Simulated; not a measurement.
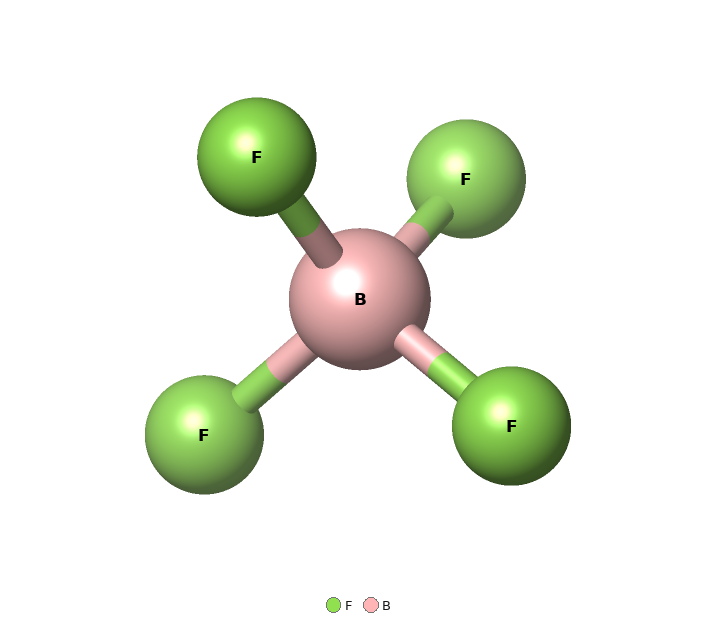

Charge −1, singlet. Computed geometry: PBE0-D4/def2-TZVPD optimisation. No frequency run is at hand to confirm it as a minimum. Level of theory: RHF-CCSD(T), frozen core/def2-TZVPPD.

Question: What is the T1 diagnostic?

Answer: 0.012.

Time and hardware: the CCSD(T)/def2-TZVPPD run behind this (5 atoms in its input) took 2.3 min of wall time on 2 threads of Arm Neoverse V2. The host was shared, and the program was a development build.
